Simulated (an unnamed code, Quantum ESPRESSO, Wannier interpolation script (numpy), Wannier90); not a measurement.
# free-standing square Nb monolayer, spacing 2.603 A: spin Hall conductivity from Wannier functions, part 2 of 2

How well does free-standing square Nb monolayer, spacing 2.603 A turn a charge current into a spin current?

Quantum ESPRESSO and Wannier90; PBE, plane waves, spinors with spin–orbit coupling; Wannier interpolation.

So far. Step 2 (Self-consistent run): The moments are lost. Step 6 (A variant): Wannier90 stops at any keyword that it doesn't know. The line has to be spelt as in its list of keywords or removed.

## (8) Check of the interpolation

Level of this step: PBE plane-wave DFT on spinors with spin-orbit coupling, PseudoDojo norm-conserving fully relativistic potentials; Wannier interpolation (Wannier90).

Before any sum the model is held against the path.

File w.win:

```
(the same file with)
geninterp = true
```

Command:

```bash
$ OMP_NUM_THREADS=1 postw90.x w > geninterp.out
```

What it wrote:

```text
[excerpt: banners, tables of k-points and intermediate centres left out]
                                    SYSTEM
                                    ------
                              Lattice Vectors (Ang)
                    a_1     2.603000   0.000000   0.000000
                    a_2     0.000000   2.603000   0.000000
                    a_3     0.000000   0.000000  14.000000
                   Unit Cell Volume:      94.85853  (Ang^3)
                        Reciprocal-Space Vectors (Ang^-1)
                    b_1     2.413825   0.000000   0.000000
                    b_2     0.000000   2.413825   0.000000
                    b_3     0.000000   0.000000   0.448799
 *----------------------------------------------------------------------------*
 |   Site       Fractional Coordinate          Cartesian Coordinate (Ang)     |
 +----------------------------------------------------------------------------+
 | nb   1   0.00000   0.00000   0.50000   |    0.00000   0.00000   7.00000    |
 *----------------------------------------------------------------------------*
 *-------------------------------- POSTW90 -----------------------------------*
 |  Number of Wannier Functions               :                18             |
 |  Number of electrons per state             :                 1             |
 |  Scissor shift applied to conduction bands :             0.000             |
 |  Number of valence bands                   :       not defined             |
 |  Fermi energy (eV)                         :             0.000             |
 |  Output verbosity (1=low, 5=high)          :                 1             |
 |  Timing Level (1=low, 5=high)              :                 1             |
 |  Optimisation (0=memory, 3=speed)          :                 3             |
[... cut ...]
 *----------------------------------------------------------------------------*
 *----------------------------------------------------------------------------*
 *------------------------Generic Band Interpolation--------------------------*
 |  Compute Properties at given k-points      :                 T             |
 |  Calculate band gradients                  :                 F             |
 |  Write data into a single file             :                 T             |
 *----------------------------------------------------------------------------*
 *---------------------------------- K-MESH ----------------------------------*
 +----------------------------------------------------------------------------+
 |                    Distance to Nearest-Neighbour Shells                    |
 |                    ------------------------------------                    |
 |          Shell             Distance (Ang^-1)          Multiplicity         |
 |          -----             -----------------          ------------         |
 +----------------------------------------------------------------------------+
 | The b-vectors are chosen automatically                                     |
 | The following shells are used:                       1,  2                 |
 +----------------------------------------------------------------------------+
 |                        Shell   # Nearest-Neighbours                        |
 |                        -----   --------------------                        |
 |                          1               2                                 |
 |                          2               4                                 |
 +----------------------------------------------------------------------------+
 | Completeness relation is fully satisfied [Eq. (B1), PRB 56, 12847 (1997)]  |
 +----------------------------------------------------------------------------+
 |                  b_k Vectors (Ang^-1) and Weights (Ang^2)                  |
 |                  ----------------------------------------                  |
 |            No.         b_k(x)      b_k(y)      b_k(z)        w_b           |
 |            ---        --------------------------------     --------        |
 +----------------------------------------------------------------------------+
 |                           b_k Directions (Ang^-1)                          |
 |                           -----------------------                          |
 |            No.           x           y           z                         |
 |            ---        --------------------------------                     |
 +----------------------------------------------------------------------------+
 Reading restart information from file w.chk :
 written on   at 19:48:07 ... done
 *---------------------------------------------------------------------------*
 |                      Generic Band Interpolation routines                  |
 *---------------------------------------------------------------------------*
 |                                All done.                                  |
 *---------------------------------------------------------------------------*
 All done: postw90 exiting
```

Hardware: 1 MPI rank of Intel Xeon at 2.70GHz, shared host.

Wannier model against the run's bands. Electronic bands along the path, in eV, zero at the Fermi level; # counts the bands kept:

```
point     #3     #4     #5     #6    #7    #8    #9   #10
    Γ  -2.96  -2.96  -1.16  -1.16  0.56  0.56  3.82  3.82
    X  -1.92  -1.92   1.31   1.31  2.24  2.24  2.93  2.93
    M  -0.70  -0.70  -0.64  -0.64  2.83  2.83  8.64  8.64
    Γ  -2.96  -2.96  -1.16  -1.16  0.56  0.56  3.82  3.82
```

The same for DFT:

| point | #3 | #4 | #5 | #6 | #7 | #8 | #9 | #10 |
| --- | --- | --- | --- | --- | --- | --- | --- | --- |
| Γ | -2.96 | -2.96 | -1.16 | -1.16 | 0.56 | 0.56 | 3.67 | 3.67 |
| X | -1.90 | -1.90 | 1.32 | 1.32 | 2.24 | 2.24 | 2.64 | 2.64 |
| M | -0.64 | -0.64 | -0.58 | -0.58 | 2.88 | 2.88 | 8.42 | 8.42 |
| Γ | -2.96 | -2.96 | -1.16 | -1.16 | 0.56 | 0.56 | 3.67 | 3.67 |

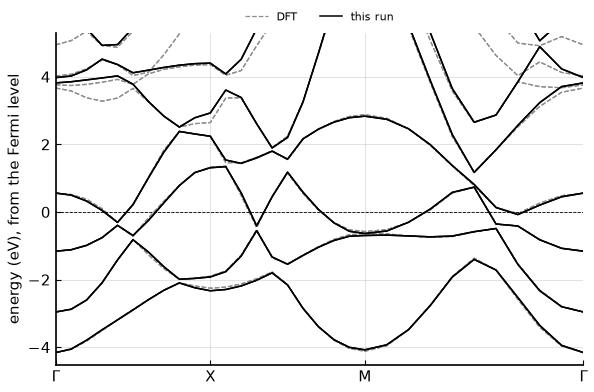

Electronic bands along the path; dashed: DFT.

Read from the output:

| Property | Result |
| --- | --- |
| miss along the path near the Fermi energy, r.m.s. | 0.0307 eV |
| miss along the path near the Fermi energy, largest | 0.0812 eV |

## (9) Berry-phase sums

Now the model is summed over the zone. Several meshes show the convergence; the finer ones use the symmetry of the state to skip equivalent points.

A script takes Wannier90's subspace and gauge as they are, with no iterations of its own, and reads the exact spin matrices. Pairs of states closer than 0.02 eV are damped in the spin and orbital sums (the key broadening serves the optics alone). Meshes are rounded to multiples of the Wannier mesh, and the results are averaged over the point group, which imposes its zeros and equalities. The cell holds 14.0 Å along the normal, vacuum included. Logs give S/cm of that cell; tables and results give the sheet's conductance, and components with a current or field along the normal have no meaning. The axis is that of the majority spin, which the programs print as a positive magnetization.

File berry.in:

```
seed = w
model = wannier90
reduce_mesh = true
fermi_energy = -0.02768
temperature = 300
threads = 2
electrons = 5
meshes = 65 65 1  135 135 1  200 200 1
outer_window = -4.39 28.25
frozen_window = -4.39 2.97
broadening = 0.05
```

Command:

```bash
$ python berry.py berry.in
```

What it wrote:

```text
Wannier interpolation of Berry-phase quantities

 bands 81, functions 18, k-points 25 (5 5 1), neighbours 6
 states in the outer window: 62 to 80; frozen: 8 to 12
 subspace: Omega_I = 22.1262 A^2 [...]; least singular value of the projections 2.73e-02; [...]; share on the trial orbitals 0.9260
 total spread 36.8778 A^2
   n      centre (A)                     spread (A^2)
   1    0.0000    0.0000    7.0000     2.8624
   2    0.0000    0.0000    7.0000     2.8624
   3    0.0000    0.0000    7.0000     2.9349
   4    0.0000    0.0000    7.0000     2.9350
   5    0.0000    0.0000    7.0000     3.2477
   6    0.0000    0.0000    7.0000     3.2477
[...]
sums are averaged over 32 operations of the point group (16 with time reversal)
 Fermi level of the model for 5 electrons at 300 K: -0.0988 eV (-71 meV from the typed one)
 model ready after 2 s

 anomalous Hall conductivity at the Fermi level (S/cm)
   mesh            T = 0: yz          zx          xy    |  T: yz          zx          xy       seconds   points summed
   65   65    1          0.0         0.0         0.0  |         0.0         0.0         0.0       1.7      4225
  135  135    1          0.0         0.0         0.0  |         0.0         0.0         0.0       1.4      2625
  200  200    1          0.0         0.0         0.0  |         0.0         0.0         0.0       3.8      5775
 mesh 65 65 1: spin Hall z:xy x:yz y:zx     -38.0      10.7       9.1; orbital    1257.0    -417.0     858.3; Nernst   0.000   0.000   0.000
 mesh 135 135 1: spin Hall z:xy x:yz y:zx     -38.0      10.8       9.1; orbital    1256.8    -417.2     861.0; Nernst   0.000   0.000   0.000
 mesh 200 200 1: spin Hall z:xy x:yz y:zx     -37.9      10.8       9.1; orbital    1256.6    -417.3     860.6; Nernst   0.000   0.000   0.000
 largest part removed by the averaging on the shifted mesh 65 65 1 (noise of model and mesh): ahc 0, shc 0, ohc 3

 at the Fermi level, T = 300 K: states below 5.000, density of states 1.675 /eV a cell
[...]
plasma energies xx yy zz (eV):    4.982    4.982    0.000
[...]
spin Hall conductivity ((hbar/e) S/cm); rows current, columns field
   x         0.0        0.0        0.0
             0.0        0.0       10.8
             0.0       -9.1        0.0
   y         0.0        0.0      -10.8
             0.0        0.0        0.0
             9.1        0.0        0.0
   z         0.0      -37.9        0.0
            37.9        0.0        0.0
             0.0        0.0        0.0
 orbital (atom-centred) Hall conductivity ((hbar/e) S/cm); rows current, columns field
   x         0.0        0.0        0.0
             0.0        0.0     -417.3
             0.0     -860.6        0.0
   y         0.0        0.0      417.3
             0.0        0.0        0.0
           860.6        0.0        0.0
   z         0.0     1256.6        0.0
         -1256.6        0.0        0.0
             0.0        0.0        0.0
[...]
done after 9 s
```

The job ended after 9.3 s (2 threads; peak memory 0.13 GiB; 15 s of CPU time).

Counting electrons on the dense mesh moves the Fermi energy by -71 meV from the typed one; the mesh and smearing of the self-consistent run and the miss of the model all enter. All sums of the script use the moved value.

The model follows the run's bands within 1.5 eV of the Fermi energy to 31 meV r.m.s. and 81 meV at worst, inside the 50 and 400 meV that were set as limits.

On the meshes from coarse to fine the spin Hall component z:xy at 300 K reads -0.137, -0.137 and -0.137 (hbar/e) e²/h. The last step changes it by under 1 %, so at the Fermi energy the sum has settled for this model.

T = 300 K, mesh [200, 200, 1]. The spin Hall conductivity, z:xy by shift of the Fermi energy, zero at the neutral filling:

| shift of the Fermi energy (eV) | spin Hall conductivity, z:xy ((hbar/e) e²/h) |
| --- | --- |
| -1.4 | 0.0420 |
| -1.2 | 0.0480 |
| -1.0 | -0.064 |
| -0.8 | -0.126 |
| -0.6 | -0.787 |
| -0.4 | -0.945 |
| -0.2 | -0.009 |
| 0.0 | -0.137 |
| 0.2 | -0.098 |
| 0.4 | -0.077 |
| 0.6 | -0.0790 |
| 0.8 | -0.094 |
| 1.0 | -0.069 |
| 1.2 | -0.356 |
| 1.4 | -0.861 |

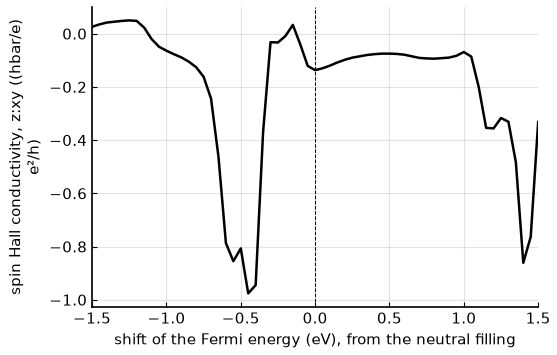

Spin Hall conductivity, z:xy, plotted against shift of the Fermi energy.

## (10) Spin Hall conductivity by postw90

postw90 gives one component by its own formula, as a check of size and sign.

File w.win:

```
(the same file with)
berry = true
berry_task = shc
shc_method = qiao
berry_kmesh = 60 60 1
shc_alpha = 1
shc_beta = 2
shc_gamma = 3
kubo_adpt_smr = false
kubo_smr_fixed_en_width = 0.1
fermi_energy_min = -1.0277
fermi_energy_max = 0.9723
fermi_energy_step = 0.1
```

Command:

```bash
$ OMP_NUM_THREADS=1 mpirun -n 2 postw90.x w > shc.out
```

What it wrote:

```text
[excerpt: banners, tables of k-points and intermediate centres left out]
                                    SYSTEM
                                    ------
                              Lattice Vectors (Ang)
                    a_1     2.603000   0.000000   0.000000
                    a_2     0.000000   2.603000   0.000000
                    a_3     0.000000   0.000000  14.000000
                   Unit Cell Volume:      94.85853  (Ang^3)
                        Reciprocal-Space Vectors (Ang^-1)
                    b_1     2.413825   0.000000   0.000000
                    b_2     0.000000   2.413825   0.000000
                    b_3     0.000000   0.000000   0.448799
 *----------------------------------------------------------------------------*
 |   Site       Fractional Coordinate          Cartesian Coordinate (Ang)     |
 +----------------------------------------------------------------------------+
 | nb   1   0.00000   0.00000   0.50000   |    0.00000   0.00000   7.00000    |
 *----------------------------------------------------------------------------*
 *-------------------------------- POSTW90 -----------------------------------*
 |  Number of Wannier Functions               :                18             |
 |  Number of electrons per state             :                 1             |
 |  Scissor shift applied to conduction bands :             0.000             |
 |  Number of valence bands                   :       not defined             |
 |  Fermi energy     :      21 steps from   -1.028 to    0.972 eV             |
 |  Output verbosity (1=low, 5=high)          :                 1             |
 |  Timing Level (1=low, 5=high)              :                 1             |
 |  Optimisation (0=memory, 3=speed)          :                 3             |
[... cut ...]
 | Completeness relation is fully satisfied [Eq. (B1), PRB 56, 12847 (1997)]  |
 +----------------------------------------------------------------------------+
 |                  b_k Vectors (Ang^-1) and Weights (Ang^2)                  |
 |                  ----------------------------------------                  |
 |            No.         b_k(x)      b_k(y)      b_k(z)        w_b           |
 |            ---        --------------------------------     --------        |
 +----------------------------------------------------------------------------+
 |                           b_k Directions (Ang^-1)                          |
 |                           -----------------------                          |
 |            No.           x           y           z                         |
 |            ---        --------------------------------                     |
 +----------------------------------------------------------------------------+
 Reading restart information from file w.chk :
 written on   at 19:48:07 ... done
 Reading overlaps from w.mmn in get_AA_R
 Computed and read Wannier centres different. This can happen for guiding_centres=T
 Reading spin matrices from w.spn in get_SS_R : Created
 Reading spin matrices from w.spn in get_SHC_R : Created
 Reading overlaps from w.mmn in get_SHC_R
 Properties calculated in module  b e r r y
   * Spin Hall Conductivity
     Qiao's SHC (Phys.Rev.B 98.214402)
     Fermi energy scan
 Calculation started
 Interpolation grid: 60 60 1
 Using fixed smearing
       fixed smearing width    0.100 eV
 Output data files related to Spin Hall conductivity:
   * w-shc-fermiscan.dat
 All done: postw90 exiting
```

Hardware: 2 MPI ranks.

T = 0 K, mesh [60, 60, 1]. Spin Hall conductivity, z:xy against shift of the Fermi energy, zero at the Fermi energy typed for the model:

| shift of the Fermi energy (eV) | spin Hall conductivity, z:xy ((hbar/e) e²/h) |
| --- | --- |
| -1.000 | -0.098 |
| -0.900 | -0.121 |
| -0.800 | -0.165 |
| -0.700 | -0.414 |
| -0.600 | -0.593 |
| -0.500 | -0.703 |
| -0.400 | -0.343 |
| -0.300 | -0.17 |
| -0.200 | -0.09 |
| -0.100 | -0.16 |
| 0.000 | -0.145 |
| 0.100 | -0.121 |
| 0.200 | -0.108 |
| 0.300 | -0.101 |
| 0.400 | -0.101 |
| 0.500 | -0.093 |
| 0.600 | -0.105 |
| 0.700 | -0.102 |
| 0.800 | -0.125 |
| 0.900 | -0.165 |
| 1.000 | -0.187 |

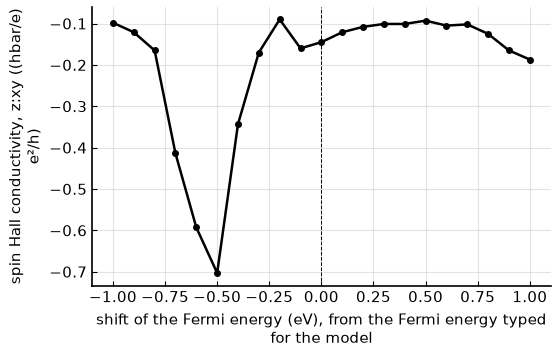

Spin Hall conductivity, z:xy against shift of the Fermi energy.

The scan is centred on the Fermi energy typed for the model. At zero temperature and on this coarse mesh it is a rough check: at zero shift it gives -0.145 against -0.137 from the script's dense sum, whose Fermi energy is moved by -71 meV.

## (11) Size in conductance quanta

The log gives -37.9 (ħ/e) × S/cm for a cell 14.00 Å high. A sheet's conductance is that value times the height: -37.9 S/cm × 14.00×10⁻⁸ cm = -0.531×10⁻⁵ S. One quantum is e²/h = 3.874×10⁻⁵ S, so the sheet carries -0.137 (ħ/e) × e²/h, whatever the vacuum.

## (12) Summary of results

* state: non-magnetic
* spin Hall conductivity z:xy (spin:current,field) at 300 K: -0.137 (hbar/e) e²/h
* orbital Hall conductivity z:xy at 300 K, atom-centred L of all projected shells: 4.54 (hbar/e) e²/h
* Wannier functions: 18, miss along the path 31 meV r.m.s. near the Fermi energy

In words: The spin Hall conductivity z:xy is -0.137 (hbar/e) e²/h. Within ±1.0 eV this spin Hall component is largest in size, about -0.98, with the Fermi energy shifted by -0.45 eV; away from zero shift the mesh wasn't checked. Only the intrinsic part is computed; wherever there are carriers, scattering adds side-jump and skew parts of either sign. The typed moments were lost or fell under 0.15 μB, so the values are those of a state taken as non-magnetic. The atoms were not relaxed.

[Logs and program files are shortened in this print: banners, set-up blocks, solver, clock and traceback lines can be left out without a mark of their own.]

[Logs are printed without paths, hosts, clocks, repeated set-up lines and the standing remarks that a program may print on its own settings, such as how far it seeks lower states.]

[Hosts, paths, dates, database ids (printed as entryN), source tags and the programs' standing remarks are cut or masked in the printed files.]

[Where a cell is said to come from a database of computed structures, the database is the Materials Project.]

[Lattice constants of own cells that a recipe calls measured were typed without a cited source.]

[This study's Quantum ESPRESSO runs used version 7.5.]
